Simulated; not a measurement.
# CsH (model cell, started as zinc blende): from the cell to its phonons, part 2 of 3

Wanted: phonon frequencies of CsH (model cell, started as zinc blende) and what follows from them.

DFT PBE, scalar-relativistic, plane waves, PAW.

So far. Step 3 (Bringing the structure to rest): Little changed from the start: no atom moved by 0.005 Å and no cell edge by 0.1 %. The relaxed cell has a = 6.991 Å (conventional setting).

The structure was built from a prototype and need not be the compound's stable phase.

## 4. Tight relaxation

Phonons need a cell at rest on their own settings, so the relaxation is repeated with tight tolerances on forces and stress, using the mesh and the filling of the phonon run that follows.

File input.yaml:

```yaml
crystal:
  lattice:
    - [0.0, 3.495257788, 3.495257788]
    - [3.495257788, 0.0, 3.495257788]
    - [3.495257788, 3.495257788, 0.0]
  atoms:
    - { symbol: Cs, position: [0.0, 0.0, 0.0] }
    - { symbol: H, position: [0.25, 0.25, 0.25] }
kpoints:
  mp_grid: { grid: [8, 8, 8] }
hamiltonian:
  xc: pbe
scf:
  occupations: { method: fixed }
output:
  forces: true
  stress: true
  eigenvalues: true
  write_density: true
  write_potential: true
  elf: true
  volumetric_format: npy
relax:
  adjacent_minimum: "off"
  f_tol: 0.001
  max_steps: 60
  cell: { stress_tol: 0.01 }
```

Launch:

```
dft run input.yaml --threads 4 --pin off --max-ram 7168MiB --backend cpu --events-out ev --progress --plain --runs-dir out
```

Numbers of over 12 decimals in the logs are rounded to 6 here.

The log of the run:

```text
[...]
Crystal: 2 atoms, lattice volume = 85.402 Å³
Basis set: ecut = 420 eV, 1687 PW (Γ), exchange–correlation on 72×72×72 points (8 copies of the dense FFT grid, shifted against one another)
Bands: 9, of which v1, the nominal top of the filled ones, is band 5 counted from 1 (4 counted from 0)
Symmetry: 24 space group operations
[...]
k-points: 29 of 512 (time reversal used)
[...]
-0.000000       0.000000       0.000546
  P = ⅓ Tr σ = 0.0005 GPa (0.005 kbar)
--- Band table (eV; the first three rows and the last of 29) ---
[...]
--- Relaxed structure (3 steps of the walk, 3 accepted, 1 SCFs on fresh bases) ---
[...]
cell:  # Å, volume = 85.7564 Å³
    - [0, 3.500087, 3.500087]
    - [3.500087, 0, 3.500087]
    - [3.500087, 3.500087, 0]
  atoms:
    - { symbol: Cs, position: [0, 0, 0] }
    - { symbol: H, position: [0.25, 0.25, 0.25] }
[key lines of the parts left out:]
SCF converged after 5 iterations
Free energy (F): -5686.848422 eV
Fermi energy:    1.399469 eV
```

The job ended after 3.4 s (4 threads of Intel Xeon Platinum 8375C at 2.90GHz (Ice Lake), shared host; peak memory 0.46 GiB; 12 s of CPU time).

Step by step:

| step | energy less that of the first step (eV) | largest force component (eV/Å) | pressure (GPa) | volume (Å³) |
| --- | --- | --- | --- | --- |
| 1 | 0.0000 | 0.0000 | 0.03 | 85.40 |
| 2 | 0.0000 | 0.0000 | 0.02 | 85.54 |
| 3 | 0.0000 | 0.0000 | 0.00 | 85.76 |
| 4* | 0.0000 | 0.0000 | 0.00 | 85.76 |

Relaxation steps marked * repeat the geometry before them on a plane-wave basis chosen anew for their cell, so energy and pressure can jump there.

Forces are held to the 24 operations that the run works with; a distortion that breaks them can't arise in this run.

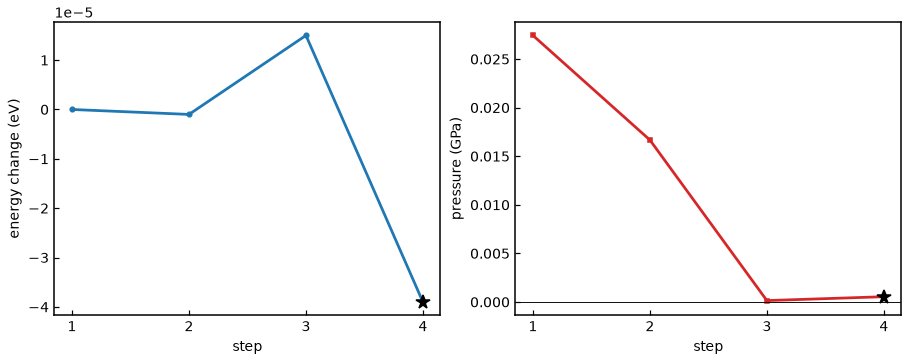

Energy and pressure along the relaxation. Stars mark steps on a basis chosen anew.

| conventional cell, symmetrised | before | after | change |
| --- | --- | --- | --- |
| a (Å) | 6.991 | 7.000 | +0.1 % |
| b (Å) | 6.991 | 7.000 | +0.1 % |
| c (Å) | 6.991 | 7.000 | +0.1 % |
| volume (Å³/atom) | 42.70 | 42.88 | +0.4 % |

The relaxed structure:

```xyz
2
Lattice="0.0000 3.5001 3.5001 3.5001 0.0000 3.5001 3.5001 3.5001 0.0000" Properties=species:S:1:pos:R:3 pbc="T T T"
Cs    0.0000    0.0000    0.0000
H     1.7500    1.7500    1.7500
```

This step gave:

```
pressure           : 5.46e-4 GPa
gap on the k-mesh  : 2.873 eV
volume per atom    : 42.88 Å³
direct gap on mesh : 2.911 eV
```

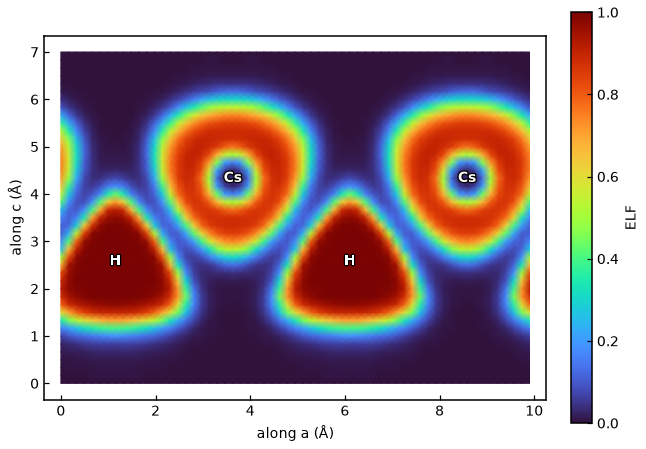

ELF in the ac plane of a cell with a along [110], b along [-110] and c along [001] of the cube at fractional y = 0.000, with atoms of Cs and H within 0.2 Å of it. It is the smooth field of the valence electrons, not physical close to the nuclei. The map starts off the cell's origin, so that atoms lie inside it.

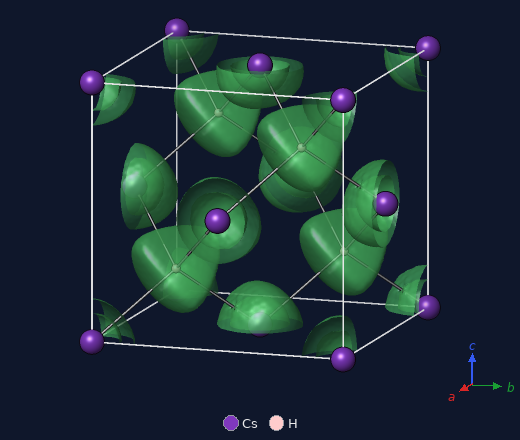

Surface of ELF = 0.85. Bonds to atoms that aren't drawn are left out.

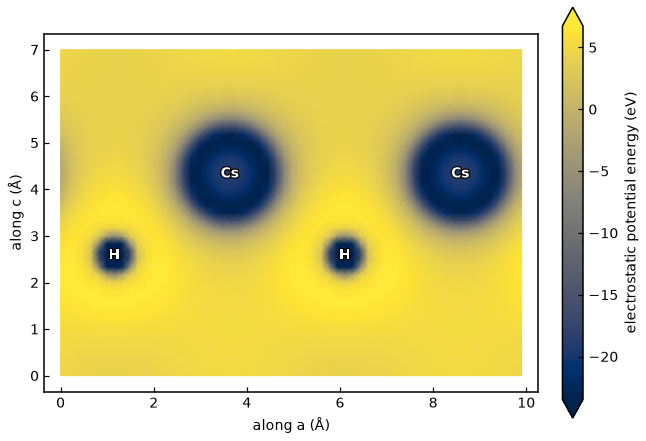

Electrostatic potential energy in the ac plane of a cell with a along [110], b along [-110] and c along [001] of the cube at fractional y = 0.000, with atoms of Cs and H within 0.2 Å of it. With pseudopotentials it is smooth inside the atoms' cores, unlike the true potential. The map starts off the cell's origin, so that atoms lie inside it.

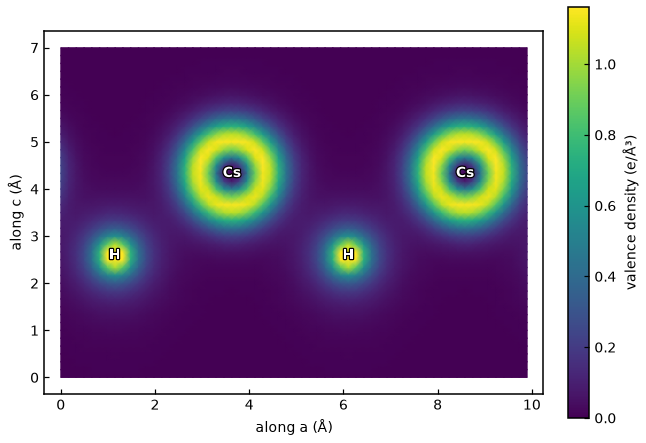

Valence density in the ac plane of a cell with a along [110], b along [-110] and c along [001] of the cube at fractional y = 0.000, with atoms of Cs and H within 0.2 Å of it. It is the smooth field of the valence electrons, not physical close to the nuclei. The map starts off the cell's origin, so that atoms lie inside it.

The forces vanish by symmetry and the pressure is 0.001 GPa, within the tolerances set. The cell now holds 42.88 Å³/atom.

## 5. Zone-centre response

The zone centre comes first: it holds the modes that light can see, as far as symmetry allows. The response to a homogeneous field gives the Born charges and the dielectric tensor, and its change with displacement the Raman tensors.

input.yaml, the sections that differ from step 4:

```yaml
crystal:
  lattice:
    - [0.0, 3.500086908, 3.500086908]
    - [3.500086908, 0.0, 3.500086908]
    - [3.500086908, 3.500086908, 0.0]
  atoms:
    - { symbol: Cs, position: [0.0, 0.0, 0.0] }
    - { symbol: H, position: [0.25, 0.25, 0.25] }
output:
  eigenvalues: true
phonons:
  method: dfpt
  dielectric: true
  rigid_motions: translations
  raman: true
# kpoints, hamiltonian, scf: as in step 4
# relax: removed
```

The log of the run:

```text
[...]
Crystal: 2 atoms, lattice volume = 85.756 Å³
Basis set: ecut = 420 eV, 1687 PW (Γ), exchange–correlation on 72×72×72 points (8 copies of the dense FFT grid, shifted against one another)
Bands: 9, of which v1, the nominal top of the filled ones, is band 5 counted from 1 (4 counted from 0)
Symmetry: 24 space group operations
k-points: 95 of 512 (irreducible under 4 space group operations, time reversal used)
[...]
SCF iter   1: F=—  HF=-5686.847168 eV  |F-HF|=—  |Δ(HF+E_count)|=         —  Δρ=1.07e-3  dr2=1.68e-3  ethr=1.77e-3  ⟨swp⟩=4.4  Hψ=5485  notcnv=0  defer=176
[...]
SCF iter   6: F=-5686.848422 eV  HF=-5686.848422 eV  |F-HF|=4.44e-10  |Δ(HF+E_count)|=   9.87e-8  Δρ=4.05e-7  dr2=8.64e-11  ethr=1.00e-12  ⟨swp⟩=8.6  Hψ=6906  notcnv=0
SCF 1 converged in 6 iterations: F = -5686.848422 eV  dr2 = 8.64e-11
[...]
DFPT response loops at Γ: preconditioner auto → none (the input reference at scf.mixing.eps_inf says where Resta's filter doesn't serve); β = 0.50; Broyden in place of MSR1
── the response to a field inside a basis, on 8×8×8 k-points: an SCF that follows is theirs, and a resumed run solves both again ──
Bands: 6, of which v1, the nominal top of the filled ones, is band 5 counted from 1 (4 counted from 0)
k-points: 60 of 512 (irreducible under 6 space group operations, time reversal used)
[...]
Eigensolver: Dense (60 Hₖ)
SCF iter   1: F=—  HF=-5686.848282 eV  |F-HF|=—  |Δ(HF+E_count)|=         —  Δρ=1.32e-4  dr2=2.49e-6  ethr=1.00e-1
[...]
SCF iter   5: F=-5686.848288 eV  HF=-5686.848288 eV  |F-HF|=2.73e-12  |Δ(HF+E_count)|=  1.89e-10  Δρ=8.95e-8  dr2=5.79e-12  ethr=1.63e-12
SCF 1 converged in 5 iterations: F = -5686.848288 eV  dr2 = 5.79e-12
[...]
SCF converged after 6 iterations
Free energy (F): -5686.848422 eV
[...]
Internal energy: -5686.848422 eV  (E = F + TS)
E sigma→0 (E₀):  -5686.848422 eV
Fermi energy:    1.399463 eV
[...]
--- Band table (eV; the first three rows and the last of 95) ---
[...]
--- Phonons (Γ-DFPT): 2 representative perturbations + reference, on 95 of 512 k-points (Σ response iterations 8) ---
  k mesh reduced under 4 symmetry operations, with k and −k counted as one. Each operation leaves every solved perturbation unchanged. A smaller set is not considered because the run solves the response to a homogeneous field
  ASR residual: 2.329e-4 → 0.000e0 eV/Å²; symmetrization residual: 5.092e-8 eV/Å²
  ASR residual per site (eV/Å²): 2.33e-4 8.96e-5
  Γ frequencies (cm⁻¹): 0.00 0.00 0.00 454.89 454.89 454.89
  ε∞ (high-frequency dielectric tensor):
        2.504926     0.000000     0.000000
       -0.000000     2.504926     0.000000
        0.000000     0.000000     2.504926
  ε⁰ (static dielectric tensor: ions relaxed, cell fixed):
        5.293305     0.000000    -0.000000
       -0.000000     5.293305    -0.000000
       -0.000000    -0.000000     5.293305
  ε⁰ − ε∞ (ionic part):
        2.788379     0.000000    -0.000000
        0.000000     2.788379    -0.000000
       -0.000000    -0.000000     2.788379
  softest optical mode at Γ: 454.89 cm⁻¹; the repairs (sum rule, projections) moved no ω² at Γ by more than (4.93 cm⁻¹)²
  Born effective charges Z* (e; rows j = field, columns β = displacement):
    site 0:
         1.00299    0.00000   -0.00000
        -0.00000    1.00299    0.00000
        -0.00000   -0.00000    1.00299
    site 1:
        -1.00299   -0.00000    0.00000
         0.00000   -1.00299   -0.00000
         0.00000    0.00000   -1.00299
  Z* charge neutrality: 6.827e-5 e pre-enforcement
  k-mesh period / interband length: 39.6 Å / 1.12 Å = 35.35 at k = (0.1250, 0.2500, 0.3750), direct gap 3.595 eV — 14 or more, which is no proof of convergence
  Raman tensors (in the event stream and the table raman_tensors.tsv): an entry may err by 7.7e-4 Å², one of the second-order susceptibility by 9.8e-3 pm/V (basis, points and sum rule); their sum over the sites missed zero by 7.388e-5 Å² ahead of its enforcement
  optical modes at Γ without the LO–TO term, one row a degenerate level:
      ω (cm⁻¹)  modes    IR ((D/Å)²/amu)  static Raman (Å⁴/amu)  depolarisation
        454.89      3            69.5981               305.7873           0.750
  optical modes at Γ + LO–TO along q̂ = [1.0000, 0.0000, 0.0000]:
      ω (cm⁻¹)  modes    IR ((D/Å)²/amu)  static Raman (Å⁴/amu)  depolarisation
        454.89      2            46.3987               203.8582           0.750
        661.26      1            23.1994                22.5508           0.750
  optical modes at Γ + LO–TO along q̂ = [0.0000, 1.0000, 0.0000]:
      ω (cm⁻¹)  modes    IR ((D/Å)²/amu)  static Raman (Å⁴/amu)  depolarisation
        454.89      2            46.3987               203.8582           0.750
        661.26      1            23.1994                22.5508           0.750
  optical modes at Γ + LO–TO along q̂ = [0.0000, 0.0000, 1.0000]:
      ω (cm⁻¹)  modes    IR ((D/Å)²/amu)  static Raman (Å⁴/amu)  depolarisation
        454.89      2            46.3987               203.8582           0.750
        661.26      1            23.1994                22.5508           0.750
```

Elapsed: 30 s, on 4 threads; peak memory 0.86 GiB.

Numbers from this step:

| Item | Value |
| --- | --- |
| sum-rule residual before enforcement | 2.33e-4 eV/Å² |
| miss of the charge sum rule | 6.83e-5 e |
| point group | -43m |
| highest optical mode at the zone centre (no LO-TO term) | 454.9 cm⁻¹ |
| lowest optical zone-centre mode | 454.9 cm⁻¹ |
| mean high-frequency dielectric constant | 2.505 |
| largest Born charge (third of the trace) | 1.003 e |
| mean static dielectric constant | 5.293 |
| top of the zone-centre spectrum with the field | 661.3 cm⁻¹ |

Without the LO-TO term. Patterns of degenerate modes are one choice out of their space. The modes at Γ (shares of kinetic energy by element, %):

| mode | frequency (cm⁻¹) | symmetry | Cs % | H % |
| --- | --- | --- | --- | --- |
| 1 | 0.0 | acoustic | 99 | 1 |
| 2 | 0.0 | acoustic | 99 | 1 |
| 3 | 0.0 | acoustic | 99 | 1 |
| 4 | 454.9 | T2 | 1 | 99 |
| 5 | 454.9 | T2 | 1 | 99 |
| 6 | 454.9 | T2 | 1 | 99 |

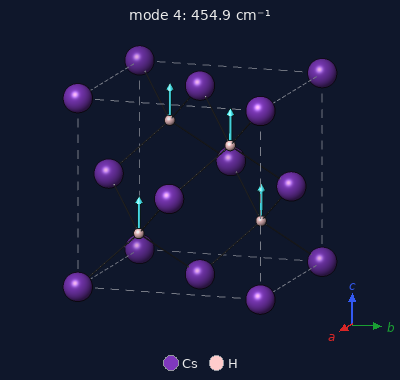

Displacement patterns of mode 4 at Γ; arrows are exaggerated. Bonds to atoms that aren't drawn are left out. Some periodic images of atoms are drawn too.

Optical modes at the zone centre, without and with the macroscopic field of the longitudinal modes; each column is sorted by frequency, so a row need not hold one and the same mode. Modes with and without the field, by row:

| rank among optical modes | no field (cm⁻¹) | q along (1, 0, 0) (cm⁻¹) |
| --- | --- | --- |
| 1 | 454.9 | 454.9 |
| 2 | 454.9 | 454.9 |
| 3 | 454.9 | 661.3 |

Born charge (rows field, columns displacement) (e), principal values of the symmetric part by kind of site:

| atom | atoms with these values | low | middle | high | mean |
| --- | --- | --- | --- | --- | --- |
| Cs1 | 1 | 1.00 | 1.00 | 1.00 | 1.00 |
| H2 | 1 | -1.00 | -1.00 | -1.00 | -1.00 |

In full for H2:

```
-1.00  0.00  0.00
 0.00 -1.00  0.00
 0.00  0.00 -1.00
```

High-frequency dielectric tensor:

```
2.50 0.00 0.00
0.00 2.50 0.00
0.00 0.00 2.50
```

Static dielectric tensor (ions relaxed, fixed cell):

```
5.29 0.00 0.00
0.00 5.29 0.00
0.00 0.00 5.29
```

Transverse modes. Lines of the infrared spectrum (strongest = 100):

| position (cm⁻¹) | label | relative intensity |
| --- | --- | --- |
| 455 | T2 | 100 |

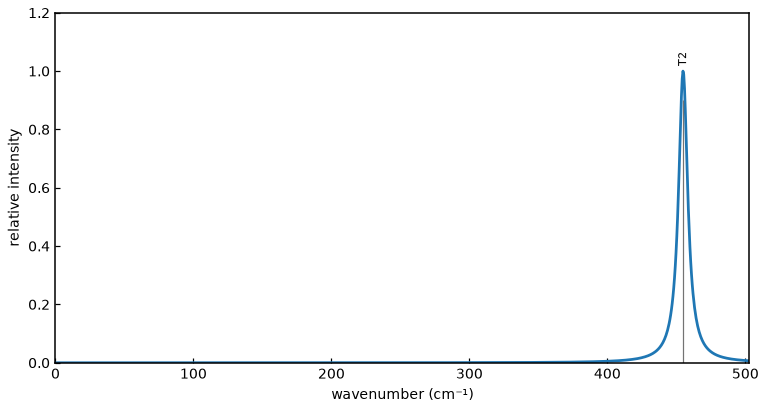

The infrared spectrum, broadened with Lorentzians of width 8 cm⁻¹; bars mark the lines.

Activity x (w_L - w)^4 (n + 1)/w, 532 nm, 300 K; modes without the macroscopic field alone. Raman lines, with heights relative to the strongest:

| position (cm⁻¹) | label | relative intensity |
| --- | --- | --- |
| 455 | T2 | 100 |

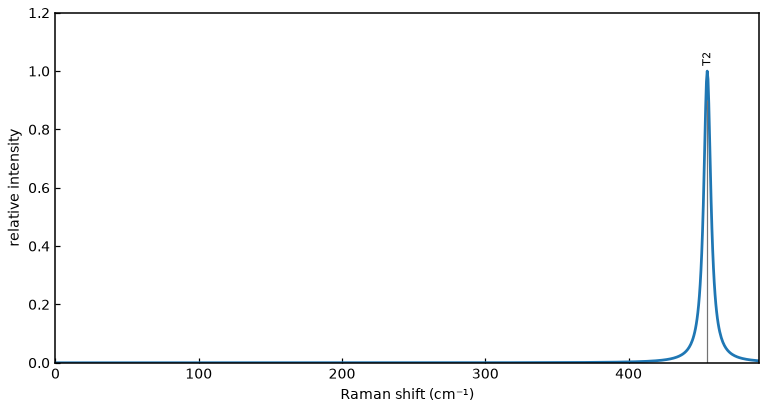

The Raman spectrum, broadened with Lorentzians of width 6 cm⁻¹; bars mark the lines.

Static second-order susceptibility (pm/V), twice the coefficient d of second-harmonic generation. Second order susceptibility, by row:

| field along | xx | yy | zz | yz | xz | xy |
| --- | --- | --- | --- | --- | --- | --- |
| x | 0 | 0 | 0 | 28.1 | 0 | 0 |
| y | 0 | 0 | 0 | 0 | 28.1 | 0 |
| z | 0 | 0 | 0 | 0 | 0 | 28.1 |

Before it was imposed, the acoustic sum rule was missed by 2.3e-4 eV/Å² and the charge sum rule by 6.8e-5 e. Small misses are needed for a sound result but don't prove that mesh and cutoff are converged. The lowest optical mode is real, 455 cm⁻¹.

(Continued in part 3 of 3.)

[Logs are printed without paths, hosts, clocks, repeated set-up lines and the standing remarks that a program may print on its own settings, such as how far it seeks lower states.]

[Hosts, paths, dates, database ids (printed as entryN), source tags and the programs' standing remarks are cut or masked in the printed files.]
